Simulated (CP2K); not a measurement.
# C2H6Cl2Si (dichlorodimethylsilane) at B3LYP/6-31G(d) (spherical functions)

Aim: the energy change on altering one bond length of C2H6Cl2Si (dichlorodimethylsilane) at B3LYP/6-31G* (spherical functions), from 2 runs. 

The results are computed with CP2K 2026.2.

3 further runs of the same task are left out: 1 that didn't finish, 2 set aside as unsound or not needed.

**1. The structure to begin with**

C2H6Cl2Si has 11 atoms, charge 0, and is taken as a singlet. As SMILES, `C[Si](C)(Cl)Cl`. The coordinates come from a PBE0-D4/def2-TZVP relaxation.

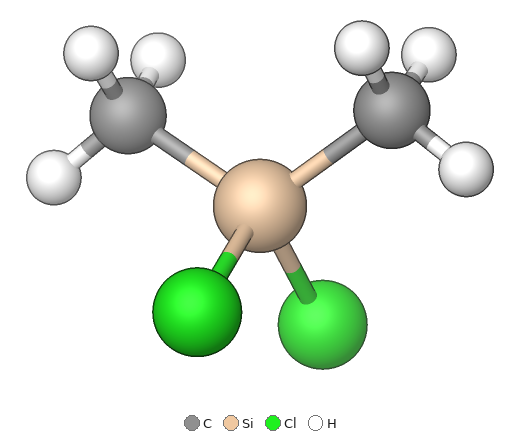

Viewed from a chosen angle; carbon grey, silicon light orange, chlorine green, hydrogen white.

**2. A single-point energy at B3LYP/6-31G(d) (spherical functions)**

mol.inp reads:

```
&GLOBAL
  PROJECT mol
  RUN_TYPE ENERGY
  PRINT_LEVEL MEDIUM
&END GLOBAL

&FORCE_EVAL
  METHOD QS
  &DFT
    BASIS_SET_FILE_NAME ./6_31gs.basis
    POTENTIAL_FILE_NAME POTENTIAL
    CHARGE 0
    MULTIPLICITY 1
    &QS
      METHOD GAPW
      EPS_DEFAULT 1.0E-10
    &END QS
    ! plane-wave cutoff in Ry
    &MGRID
      CUTOFF 280
      REL_CUTOFF 50
      NGRIDS 4
    &END MGRID
    ! isolated system
    &POISSON
      PERIODIC NONE
      POISSON_SOLVER MULTIPOLE
    &END POISSON
    ! SCF settings
    &SCF
      SCF_GUESS ATOMIC
      EPS_SCF 1.0E-07
      MAX_SCF 150
      ADDED_MOS 10
      &DIAGONALIZATION
        ALGORITHM STANDARD
      &END DIAGONALIZATION
      &MIXING
        METHOD DIRECT_P_MIXING
        ALPHA 0.4
      &END MIXING
    &END SCF
    &XC
      &XC_FUNCTIONAL
        &HYB_GGA_XC_B3LYP
        &END HYB_GGA_XC_B3LYP
      &END XC_FUNCTIONAL
      &HF
        FRACTION 0.2
        &SCREENING
          EPS_SCHWARZ 1.0E-10
          SCREEN_ON_INITIAL_P F
        &END SCREENING
        &INTERACTION_POTENTIAL
          POTENTIAL_TYPE COULOMB
        &END INTERACTION_POTENTIAL
        &MEMORY
          MAX_MEMORY 1050
        &END MEMORY
      &END HF
    &END XC
    ! extra output
    &PRINT
      &MOMENTS
        PERIODIC F
        REFERENCE COM
        MAX_MOMENT 1
      &END MOMENTS
      &MO ON
        ENERGIES T
        OCCUPATION_NUMBERS T
        NDIGITS 6
        &EACH
          QS_SCF 0
        &END EACH
        ADD_LAST NUMERIC
      &END MO
      &LOWDIN ON
      &END LOWDIN
      &HIRSHFELD OFF
      &END HIRSHFELD
    &END PRINT
  &END DFT
  ! atoms, cell and kinds
  &SUBSYS
    ! vacuum box
    &CELL
      ABC [angstrom] 11.5 11.1 11
      PERIODIC NONE
    &END CELL
    &COORD
      C     -1.474780     0.260330     0.569630
      Si     0.049440     0.400780    -0.470390
      C      1.413930    -0.753620     0.009340
      Cl    -0.457830     0.039560    -2.432040
      Cl     0.750400     2.332220    -0.351670
      H     -1.240880     0.476080     1.614990
      H     -2.234960     0.966850     0.231850
      H     -1.886320    -0.749770     0.503510
      H      1.724400    -0.565080     1.039920
      H      2.278000    -0.616910    -0.643230
      H      1.078600    -1.790430    -0.071900
    &END COORD
    &TOPOLOGY
      &CENTER_COORDINATES
      &END CENTER_COORDINATES
    &END TOPOLOGY
    &KIND C
      BASIS_SET 6-31Gs
      POTENTIAL ALL
      LEBEDEV_GRID 194
      RADIAL_GRID 100
    &END KIND
    &KIND Si
      BASIS_SET 6-31Gs
      POTENTIAL ALL
      LEBEDEV_GRID 194
      RADIAL_GRID 100
    &END KIND
    &KIND Cl
      BASIS_SET 6-31Gs
      POTENTIAL ALL
      LEBEDEV_GRID 194
      RADIAL_GRID 100
    &END KIND
    &KIND H
      BASIS_SET 6-31Gs
      POTENTIAL ALL
      LEBEDEV_GRID 194
      RADIAL_GRID 100
    &END KIND
  &END SUBSYS
&END FORCE_EVAL
```

Run with:

```
$ OMP_NUM_THREADS=1 cp2k.psmp mol.inp > mol.out
```

Output:

```text
CP2K| version string:                                       CP2K version 2026.2
[...]
 GLOBAL| Method name                                                        CP2K
[...]
 GLOBAL| Run type                                                         ENERGY
[...]
 DFT| Spin restricted Kohn-Sham (RKS) calculation                            RKS
 DFT| Multiplicity                                                             1
[...]
 DFT| Charge                                                                   0
[...]
 FUNCTIONAL| HYB_GGA_XC_B3LYP:
[...]
 QS| Method:                                                                GAPW
[...]
 QS| Density cutoff [a.u.]:                                                140.0
[...]
 QS| Relative density cutoff [a.u.]:                                        25.0
[...]
                             - Atoms:                                         11
[...]
                             - Spherical basis functions:                     94
[...]
 Number of electrons:                                                         66
[...]
     1 P_Mix/Diag. 0.40E+00    9.9     0.46014271     -1290.4729216459 -1.29E+03
[...]
    13 DIIS/Diag.  0.20E-06    2.2     0.00000010     -1289.8359536850 -9.09E-13
  *** SCF run converged in    13 steps ***
[...]
  Overlap energy of the core charge distribution:               0.00000500002007
  Self energy of the core charge distribution:               -590.03359702946477
  Core Hamiltonian energy:                                   -704.39196707127246
  Hartree energy:                                             153.40782432353305
  Exchange-correlation energy:                                -15.41020145617854
  Hartree-Fock Exchange energy:                               -17.62148509157196
[...]
                     Mulliken Population Analysis
 #  Atom  Element  Kind  Atomic population                           Net charge
       1     C        1          6.653236                             -0.653236
       2     Si       2         13.354744                              0.645256
       3     C        1          6.653250                             -0.653250
       4     Cl       3         17.239308                             -0.239308
       5     Cl       3         17.239184                             -0.239184
       6     H        4          0.813176                              0.186824
       7     H        4          0.802765                              0.197235
       8     H        4          0.814191                              0.185809
       9     H        4          0.813849                              0.186151
      10     H        4          0.803031                              0.196969
      11     H        4          0.813267                              0.186733
 # Total charge                             66.000000                  0.000000
[...]
  Dipole moment [Debye]
    X= -0.2273572E+00 Y= -0.1838853E+01 Z=  0.2160483E+01  Total=      2.8461827
 ENERGY| Total FORCE_EVAL ( QS ) energy [hartree]          -1289.835953684995502
[...]
```

It took 38 s on 1 thread of Arm Neoverse V1, shared host; peak memory 0.82 GiB.

**3. The distorted shape**

molecule.xyz reads:

```xyz
11

C     -1.825262    -0.705394     0.510270
Si    -0.301042    -0.564944    -0.529750
C      1.063448    -1.719344    -0.050020
Cl    -0.808312    -0.926164    -2.491400
Cl     0.750400     2.332220    -0.351670
H     -1.591362    -0.489644     1.555630
H     -2.585442     0.001126     0.172490
H     -2.236802    -1.715494     0.444150
H      1.373918    -1.530804     0.980560
H      1.927518    -1.582634    -0.702590
H      0.728118    -2.756154    -0.131260
```

molecule.inp reads:

```
&FORCE_EVAL
  METHOD Quickstep
  &DFT
    BASIS_SET_FILE_NAME ./6_31gs.basis
    POTENTIAL_FILE_NAME POTENTIAL
    &QS
      METHOD GAPW
      EPS_DEFAULT 1.0E-10
    &END QS
    &MGRID
      CUTOFF 280
      REL_CUTOFF 50
      NGRIDS 4
    &END MGRID
    &POISSON
      PERIODIC NONE
      POISSON_SOLVER MULTIPOLE
    &END POISSON
    &SCF
      SCF_GUESS ATOMIC
      EPS_SCF 1.0E-07
      MAX_SCF 80
      ADDED_MOS 5
      &DIAGONALIZATION
        ALGORITHM STANDARD
      &END DIAGONALIZATION
      &MIXING
        METHOD DIRECT_P_MIXING
        ALPHA 0.4
      &END MIXING
    &END SCF
    &XC
      &XC_FUNCTIONAL
        &HYB_GGA_XC_B3LYP
        &END HYB_GGA_XC_B3LYP
      &END XC_FUNCTIONAL
      &HF
        FRACTION 0.2
        &SCREENING
          EPS_SCHWARZ 1.0E-10
        &END SCREENING
        &MEMORY
          MAX_MEMORY 1050
        &END MEMORY
      &END HF
    &END XC
    &PRINT
      &MOMENTS
        PERIODIC F
        REFERENCE COM
        MAX_MOMENT 1
      &END MOMENTS
      &MO ON
        ENERGIES T
        OCCUPATION_NUMBERS T
        NDIGITS 6
        &EACH
          QS_SCF 0
        &END EACH
        ADD_LAST NUMERIC
      &END MO
      &LOWDIN ON
      &END LOWDIN
      &HIRSHFELD OFF
      &END HIRSHFELD
    &END PRINT
  &END DFT
  &SUBSYS
    &CELL
      ABC 11.5 12.1 11
      PERIODIC NONE
    &END CELL
    &TOPOLOGY
      COORD_FILE_NAME molecule.xyz
      COORD_FILE_FORMAT XYZ
      &CENTER_COORDINATES
      &END CENTER_COORDINATES
    &END TOPOLOGY
    &KIND C
      BASIS_SET 6-31Gs
      POTENTIAL ALL
      LEBEDEV_GRID 194
      RADIAL_GRID 100
    &END KIND
    &KIND Si
      BASIS_SET 6-31Gs
      POTENTIAL ALL
      LEBEDEV_GRID 194
      RADIAL_GRID 100
    &END KIND
    &KIND Cl
      BASIS_SET 6-31Gs
      POTENTIAL ALL
      LEBEDEV_GRID 194
      RADIAL_GRID 100
    &END KIND
    &KIND H
      BASIS_SET 6-31Gs
      POTENTIAL ALL
      LEBEDEV_GRID 194
      RADIAL_GRID 100
    &END KIND
  &END SUBSYS
&END FORCE_EVAL

&GLOBAL
  PROJECT molecule
  RUN_TYPE ENERGY
  PRINT_LEVEL MEDIUM
&END GLOBAL
```

Run with:

```
$ OMP_NUM_THREADS=1 cp2k.psmp molecule.inp > molecule.out
```

Output, cut to the lines that bear on the results:

```text
CP2K| version string:                                       CP2K version 2026.2
[...]
 GLOBAL| Method name                                                        CP2K
[...]
 GLOBAL| Run type                                                         ENERGY
[...]
 DFT| Spin restricted Kohn-Sham (RKS) calculation                            RKS
 DFT| Multiplicity                                                             1
[...]
 DFT| Charge                                                                   0
[...]
 FUNCTIONAL| HYB_GGA_XC_B3LYP:
[...]
 QS| Method:                                                                GAPW
[...]
 QS| Density cutoff [a.u.]:                                                140.0
[...]
 QS| Relative density cutoff [a.u.]:                                        25.0
[...]
                             - Atoms:                                         11
[...]
                             - Spherical basis functions:                     94
[...]
 Number of electrons:                                                         66
[...]
     1 P_Mix/Diag. 0.40E+00    9.1     0.46315312     -1290.1426602795 -1.29E+03
[...]
    16 DIIS/Diag.  0.52E-07    2.3     0.00000003     -1289.7487849220 -1.59E-12
  *** SCF run converged in    16 steps ***
[...]
  Overlap energy of the core charge distribution:               0.00000499389945
  Self energy of the core charge distribution:               -590.03359702946477
  Core Hamiltonian energy:                                   -704.69928691151904
  Hartree energy:                                             153.72384506974956
  Exchange-correlation energy:                                -15.30075311375971
  Hartree-Fock Exchange energy:                               -17.58508702433277
[...]
                     Mulliken Population Analysis
 #  Atom  Element  Kind  Atomic population                           Net charge
       1     C        1          6.671215                             -0.671215
       2     Si       2         13.273065                              0.726935
       3     C        1          6.671533                             -0.671533
       4     Cl       3         17.189146                             -0.189146
[...]
  Dipole moment [Debye]
    X= -0.1916895E+01 Y= -0.6447300E+01 Z=  0.1799804E+01  Total=      6.9628627
 ENERGY| Total FORCE_EVAL ( QS ) energy [hartree]          -1289.748784921966944
[...]
```

It took 44 s on 1 thread of Arm Neoverse V1, shared host; peak memory 0.85 GiB.

**4. Summary of results**

At B3LYP/6-31G* (spherical functions):

```
                                                           quantity           value
                                          first shape: total energy  -1289.83595 Eh
                                         first shape: dipole moment          2.85 D
                                           first shape: HOMO energy        -8.31 eV
                                           first shape: LUMO energy         0.92 eV
                                         first shape: HOMO–LUMO gap         9.23 eV
                                      distorted shape: total energy  -1289.74878 Eh
                                     distorted shape: dipole moment          6.96 D
                                       distorted shape: HOMO energy        -6.91 eV
                                       distorted shape: LUMO energy        -3.43 eV
                                     distorted shape: HOMO–LUMO gap         3.48 eV
energy change with the Si2–Cl5 bond stretched from 2.058 to 3.087 Å        2.372 eV
```

With the Si2–Cl5 bond stretched from 2.058 to 3.087 Å the energy rises by 2.37 eV (229 kJ/mol). The first shape isn't relaxed at this level, so the change isn't measured from a minimum. A restricted reference can't describe the breaking bond well at this length.
